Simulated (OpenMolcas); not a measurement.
**Single-point calculation, with input and output: BH$_{3}$S (charge +1)**

The run: single-point calculation of BH$_{3}$S, charge +1, multiplicity 2. Method and program: FCI/STO-3G, ROHF (OpenMolcas 26.06).

The geometry is that of the parent species in another charge or spin state. The geometry comes from this level: PBE0-D4/def2-TZVP.

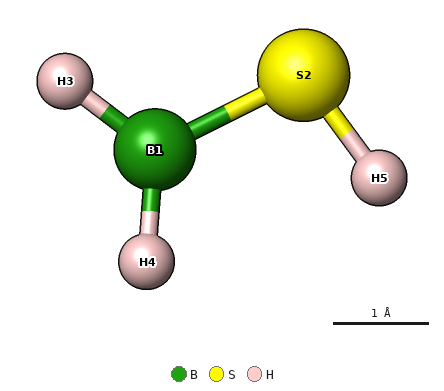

The structure (ball-and-stick view, seen on its broad side; atoms are numbered from 1 in the order of the input).

The input
```
&GATEWAY
  BasLib = $CurrDir
  Coord = coord.xyz
  Basis = STO-3G
  Group = NoSym

&SEWARD

&RASSCF
  FileOrb = $CurrDir/step1.RasOrb
  Spin = 2
  Nactel = 11 0 0
  Inactive = 6
  Ras2 = 11
  CIRoot = 3 3 1
  OrbListing = Nothing
  OrbAppear = Compact
  CIOnly
```

File coord.xyz
```
5

B     -0.392100    -0.421000     0.088100
S      0.161700     1.236900    -0.154300
H     -1.562900    -0.556400     0.264200
H      0.367100    -1.337600     0.074200
H      1.476100     1.004400    -0.313600
```

Hardware: 1 thread of AMD EPYC (Zen 3), 64 GiB of memory available, shared host.

Launched with:
```bash
export MOLCAS_MEM=1860
pymolcas step2.input > step2.log
```

What the program printed
```
--- Start Module: gateway ---

                                              &GATEWAY

                       available to each process: 1.9 GB of memory, 1 thread

 Basis Set     1 Label: B.STO-3G
 Basis set is read from library:.
 basistype.tbl is not found

 Basis Set     2 Label: S.STO-3G
 Basis set is read from library:.
 basistype.tbl is not found

 Basis Set     3 Label: H.STO-3G
 Basis set is read from library:.
 basistype.tbl is not found

++    Symmetry information:
      ---------------------

                    Character Table for C1

                             E
                    a        1  x, y, xy, Rz, z, xz, Ry, yz, Rx, I
--

++    Basis set information:
      ----------------------

      Basis set label: B.STO-3G.........

      Electronic valence basis set:
      ------------------
      Associated Effective Charge   5.000000 au
      Associated Actual Charge      5.000000 au
      Nuclear Model: Point charge

      Shell  nPrim  nBasis  Cartesian Spherical Contaminant
         s       6       2        X
         p       3       1        X

      Basis set label: S.STO-3G.........

      Electronic valence basis set:
      ------------------
      Associated Effective Charge  16.000000 au
      Associated Actual Charge     16.000000 au
      Nuclear Model: Point charge

      Shell  nPrim  nBasis  Cartesian Spherical Contaminant
         s       9       3        X
         p       6       2        X

      Basis set label: H.STO-3G.........

      Electronic valence basis set:
      ------------------
      Associated Effective Charge   1.000000 au
      Associated Actual Charge      1.000000 au
      Nuclear Model: Point charge

      Shell  nPrim  nBasis  Cartesian Spherical Contaminant
         s       3       1        X
--

++    Molecular structure info:
      -------------------------

                    ************************************************
                    **** Cartesian Coordinates / bohr, angstrom ****
                    ************************************************

     Center  Label                x              y              z                     x              y              z
        1      B1              -0.740962      -0.795575       0.166485             -0.392100      -0.421000       0.088100
        2      S2               0.305569       2.337402      -0.291585              0.161700       1.236900      -0.154300
        3      H3              -2.953453      -1.051444       0.499266             -1.562900      -0.556400       0.264200
        4      H4               0.693718      -2.527698       0.140218              0.367100      -1.337600       0.074200
        5      H5               2.789425       1.898041      -0.592618              1.476100       1.004400      -0.313600

                    ***************************************
                    *    InterNuclear Distances / bohr    *
                    ***************************************

               1 B1            2 S2            3 H3            4 H4            5 H5
    1 B1       0.000000
    2 S2       3.334756        0.000000
    3 H3       2.251961        4.767698        0.000000
    4 H4       2.249277        4.899624        3.950962        0.000000
    5 H5       4.505045        2.540315        6.547695        4.951383        0.000000

                    *******************************************
                    *    InterNuclear Distances / angstrom    *
                    *******************************************

               1 B1            2 S2            3 H3            4 H4            5 H5
    1 B1       0.000000
    2 S2       1.764677        0.000000
    3 H3       1.191687        2.522957        0.000000
    4 H4       1.190266        2.592769        2.090759        0.000000
    5 H5       2.383967        1.344277        3.464891        2.620159        0.000000

                    **************************************
                    *    Valence Bond Angles / degree    *
                    **************************************
                          Atom centers                 Phi
                      3 H3       1 B1       4 H4       122.74
--

            Nuclear Potential Energy             43.07054895 au

--- Stop Module: gateway /rc=_RC_ALL_IS_WELL_ ---

--- Start Module: seward ---

                                              &SEWARD

                       available to each process: 1.9 GB of memory, 1 thread

               SEWARD will generate:
                  Multipole Moment integrals up to order  2
                  Kinetic Energy integrals
                  Nuclear Attraction integrals (point charge)
                  One-Electron Hamiltonian integrals
                  Velocity integrals
                  Orbital angular momentum around (  0.0466   1.3972  -0.1618 )
                  Velocity quadrupole around (  0.0466   1.3972  -0.1618 )
                  Two-Electron Repulsion integrals

                   Integrals are discarded if absolute value <: 1.00E-14
                   Integral cutoff threshold is set to       <: 1.00E-16

            Nuclear Potential Energy             43.07054895 au

      Basis set specifications :
      Symmetry species         a
      Basis functions           17

--- Stop Module: seward /rc=_RC_ALL_IS_WELL_ ---
--- Module seward spent 1 second ---

--- Start Module: rasscf ---

                                              &RASSCF

                       available to each process: 1.9 GB of memory, 1 thread

      Header of the ONEINT file:
      --------------------------

      OrdInt status: non-squared

      Cartesian coordinates in angstrom:
      -----------------------------------------------------
      No.  Label        X            Y            Z
      -----------------------------------------------------
       1   B1        -0.39210000  -0.42100000   0.08810000
       2   S2         0.16170000   1.23690000  -0.15430000
       3   H3        -1.56290000  -0.55640000   0.26420000
       4   H4         0.36710000  -1.33760000   0.07420000
       5   H5         1.47610000   1.00440000  -0.31360000
      -----------------------------------------------------
      Nuclear repulsion energy =   43.07054895

++    Wave function specifications:
      -----------------------------

      Number of closed shell electrons          12
      Number of electrons in active shells      11
      Max number of holes in RAS1 space          0
      Max nr of electrons in RAS3 space          0
      Number of inactive orbitals                6
      Number of active orbitals                 11
      Number of secondary orbitals               0
      Spin quantum number                      0.5
      State symmetry                             1
--

++    Orbital specifications:
      -----------------------

      Symmetry species                           1
                                                 a
      Frozen orbitals                            0
      Inactive orbitals                          6
      Active orbitals                           11
      RAS1 orbitals                              0
      RAS2 orbitals                             11
      RAS3 orbitals                              0
      Secondary orbitals                         0
      Deleted orbitals                           0
      Number of basis functions                 17
--

++    CI expansion specifications:
      ----------------------------

      Number of CSFs                        104544
      Number of determinants                213444
      Number of root(s) required                 3
      Root chosen for geometry opt.              3
      CI roots used                              1     2     3
      weights                                0.333 0.333 0.333
      highest root included in the CI            3
      max. size of the explicit Hamiltonian    200
--

++    Optimization specifications:
      ----------------------------

      RASSCF algorithm: Conventional
      Maximum number of macro iterations       200
      Maximum number of SX iterations          100
      Threshold for RASSCF energy            1.000E-08
      Threshold for max MO rotation          1.000E-01
      Threshold for max BLB element          1.000E-04
      Level shift parameter                  5.000E-01
      Make Quasi-Newton update
--

      The MO-coefficients are taken from the file:
      step1.RasOrb
      Title: RASSCF canonical orbitals for CASPT2

      Total molecular charge    1.00

      ************************************************************************************************************************
      *                                            Wave function control section                                             *
      ************************************************************************************************************************

                                         CASCI only, no orbital optimization will be done.
                                         -------------------------------------------------

          iter iter root      energy       change     param      element    value   shift minimum  type update hh:mm:ss
 Nr of preliminary CI iterations:  14
        1   1    0    0  -419.05240218    0.00E+00   0.00E+00    3  16 1 -8.78E-03*  0.00   0.00    SX    NO    0:00:12

      ************************************************************************************************************************
                                                      Wave function printout:
                       occupation of active orbitals, and spin coupling of open shells (u,d: Spin up or down)
      ************************************************************************************************************************

      Note: transformation to natural orbitals
      has been made, which may change the order of the CSFs.

      printout of CI-coefficients larger than  0.05 for root  1
      energy=    -419.104646
      conf/sym  11111111111     Coeff  Weight
             1  22222u00000  -0.97241 0.94559
           540  22022u02000  -0.05020 0.00252
           565  2ud22u02000   0.05079 0.00258

      printout of CI-coefficients larger than  0.05 for root  2
      energy=    -419.055526
      conf/sym  11111111111     Coeff  Weight
             2  2222u200000   0.83059 0.68988
             3  222u2200000  -0.37522 0.14079
             4  22u22200000  -0.21871 0.04784
             5  2u222200000  -0.08311 0.00691
            12  2222udu0000  -0.08637 0.00746
           112  2222uud0000  -0.19596 0.03840

      printout of CI-coefficients larger than  0.05 for root  3
      energy=    -418.997034
      conf/sym  11111111111     Coeff  Weight
             2  2222u200000  -0.30290 0.09175
             3  222u2200000  -0.76829 0.59026
             5  2u222200000  -0.11597 0.01345
            12  2222udu0000   0.15316 0.02346
            17  222u2du0000   0.20483 0.04195
            64  22202200u00  -0.07249 0.00526
           112  2222uud0000   0.21079 0.04443
           117  222u2ud0000   0.31125 0.09687
           139  222uu200d00   0.09586 0.00919

      Natural orbitals and occupation numbers for root  1
      sym 1:   1.995295   1.981931   1.967252   1.975581   1.977477   0.998481   0.011356   0.033917   0.021848   0.017437
               0.019424

      Natural orbitals and occupation numbers for root  2
      sym 1:   1.989752   1.975427   1.964508   1.953916   1.019381   1.964831   0.039783   0.031916   0.024484   0.015744
               0.020259

      Natural orbitals and occupation numbers for root  3
      sym 1:   1.994124   1.965116   1.971381   1.022010   1.944153   1.913227   0.089746   0.034578   0.030734   0.022768
               0.012161

      ************************************************************************************************************************
      *                                                    Final results                                                     *
      ************************************************************************************************************************

++    Final optimization conditions:
      ------------------------------

      Average CI energy                            -419.05240218
      RASSCF energy for state  3                   -418.99703394
      Super-CI energy                                 0.00000000
      RASSCF energy change                            0.00000000
      Max change in MO coefficients               0.000E+00
      Max non-diagonal density matrix element     0.000E+00
      Maximum BLB matrix element                 -8.782E-03
      (orbital pair   3,  16 in symmetry   1)
      Norm of electronic gradient            2.984E-02
--

      Final state energy(ies):
      ------------------------

::    RASSCF root number  1 Total energy:   -419.10464634
::    RASSCF root number  2 Total energy:   -419.05552625
::    RASSCF root number  3 Total energy:   -418.99703394
      Von Neumann Entropy (Root   1) =  0.91167

      Mulliken population analysis for root number:  1
      -----------------------------------------------

++    Molecular charges:
      ------------------

      Mulliken charges per centre
      ---------------------------

                B1      S2      H3      H4      H5
      Total    4.8348 15.3626  0.9612  0.9637  0.8778

      N-E      0.1652  0.6374  0.0388  0.0363  0.1222

      Total electronic charge=   23.000000

      Total            charge=    1.000000
--

      Expectation values of various properties for root number:  1
      -----------------------------------------------------------

++    Molecular properties:
      ---------------------

      Charge (e):
                      =    1.0000
      Dipole Moment (debye):
      Origin of the operator (angstrom)=    0.0247    0.7394   -0.0856
                   X=  1.4242E+00               Y= -1.6602E-01               Z= -1.8122E-01           Total=  1.4453E+00
      Center of Charge (angstrom)
                     X=    0.32119999               Y=    0.70480970               Z=   -0.12333599
      Quadrupole Moment (debye*angstrom):
      Origin of the operator (angstrom)=    0.0247    0.7394   -0.0856
                  XX= -1.4815E+01              XY=  1.0614E+00              XZ= -1.3710E-01              YY= -1.6137E+01
                  YZ= -3.7783E-02              ZZ= -1.5017E+01
      In traceless form (debye*angstrom)
                  XX=  7.6180E-01              XY=  1.5922E+00              XZ= -2.0566E-01              YY= -1.2213E+00
                  YZ= -5.6675E-02              ZZ=  4.5947E-01
--

      Mulliken spin population analysis for root number:  1
      ---------------------------------------------------

++    Molecular charges:
      ------------------

      Mulliken spin population per centre
      ---------------------------

                B1      S2      H3      H4      H5
      Total    0.0291  1.0254 -0.0035 -0.0036 -0.0474

      Total electronic spin=    1.000000
--

      Von Neumann Entropy (Root   2) =  1.01151

      Mulliken population analysis for root number:  2
      -----------------------------------------------

++    Molecular charges:
      ------------------

      Mulliken charges per centre
      ---------------------------

                B1      S2      H3      H4      H5
      Total    4.8451 15.4561  0.9580  0.8953  0.8456

      N-E      0.1549  0.5439  0.0420  0.1047  0.1544

      Total electronic charge=   23.000000

      Total            charge=    1.000000
--

      Expectation values of various properties for root number:  2
      -----------------------------------------------------------

++    Molecular properties:
      ---------------------

      Charge (e):
                      =    1.0000
      Dipole Moment (debye):
      Origin of the operator (angstrom)=    0.0247    0.7394   -0.0856
                   X=  1.3788E+00               Y= -5.4769E-02               Z= -1.8599E-01           Total=  1.3924E+00
      Center of Charge (angstrom)
                     X=    0.31175222               Y=    0.72797108               Z=   -0.12433087
      Quadrupole Moment (debye*angstrom):
      Origin of the operator (angstrom)=    0.0247    0.7394   -0.0856
                  XX= -1.4321E+01              XY=  3.8886E-01              XZ= -3.9783E-01              YY= -1.2035E+01
                  YZ= -5.4032E-01              ZZ= -1.6797E+01
      In traceless form (debye*angstrom)
                  XX=  9.5073E-02              XY=  5.8330E-01              XZ= -5.9675E-01              YY=  3.5245E+00
                  YZ= -8.1048E-01              ZZ= -3.6196E+00
--

      Mulliken spin population analysis for root number:  2
      ---------------------------------------------------

++    Molecular charges:
      ------------------

      Mulliken spin population per centre
      ---------------------------

                B1      S2      H3      H4      H5
      Total    0.0819  0.7097  0.0007  0.1652  0.0425

      Total electronic spin=    1.000000
--

      Von Neumann Entropy (Root   3) =  1.15855

      Mulliken population analysis for root number:  3
      -----------------------------------------------

++    Molecular charges:
      ------------------

      Mulliken charges per centre
      ---------------------------

                B1      S2      H3      H4      H5
      Total    4.8963 15.5527  0.7484  0.9184  0.8843

      N-E      0.1037  0.4473  0.2516  0.0816  0.1157

      Total electronic charge=   23.000000

      Total            charge=    1.000000
--

      Expectation values of various properties for root number:  3
      -----------------------------------------------------------

++    Molecular properties:
      ---------------------

      Charge (e):
                      =    1.0000
      Dipole Moment (debye):
      Origin of the operator (angstrom)=    0.0247    0.7394   -0.0856
                   X= -5.4441E-01               Y= -2.4306E+00               Z=  3.1824E-01           Total=  2.5111E+00
      Center of Charge (angstrom)
                     X=   -0.08865799               Y=    0.23333521               Z=   -0.01935167
      Quadrupole Moment (debye*angstrom):
      Origin of the operator (angstrom)=    0.0247    0.7394   -0.0856
                  XX= -1.0814E+01              XY=  3.8438E+00              XZ= -1.2409E+00              YY= -1.3095E+01
                  YZ= -9.2229E-01              ZZ= -1.6723E+01
      In traceless form (debye*angstrom)
                  XX=  4.0949E+00              XY=  5.7657E+00              XZ= -1.8614E+00              YY=  6.7345E-01
                  YZ= -1.3834E+00              ZZ= -4.7683E+00
--

      Mulliken spin population analysis for root number:  3
      ---------------------------------------------------

++    Molecular charges:
      ------------------

      Mulliken spin population per centre
      ---------------------------

                B1      S2      H3      H4      H5
      Total    0.3320  0.0795  0.4722  0.0514  0.0649

      Total electronic spin=    1.000000
--

      Average orbitals are written to the RASORB file
      Natural orbitals for root   1 are written to the RASORB.1 file
      Natural orbitals for root   2 are written to the RASORB.2 file
      Natural orbitals for root   3 are written to the RASORB.3 file
      Spin density orbitals for root   1 are written to the SPDORB.1 file
      Spin density orbitals for root   2 are written to the SPDORB.2 file
      Spin density orbitals for root   3 are written to the SPDORB.3 file

--- Stop Module: rasscf /rc=_RC_ALL_IS_WELL_ ---
           step2.SpdOrb.1 step2.SpdOrb.2 step2.SpdOrb.3 xmldump
--- Module rasscf spent 16 seconds ---

.##################.
.# Happy landing! #.
.##################.

    Timing: Wall=18.05 User=16.31 System=1.68
```

Key numbers

```json
{"quantity": "outcome", "value": "converged"}
{"quantity": "total energy", "value": "−419.104646 hartree"}
{"quantity": "basis functions", "value": "17"}
{"quantity": "wall time", "value": "19 s"}
{"quantity": "peak memory", "value": "0.37 GiB"}
```
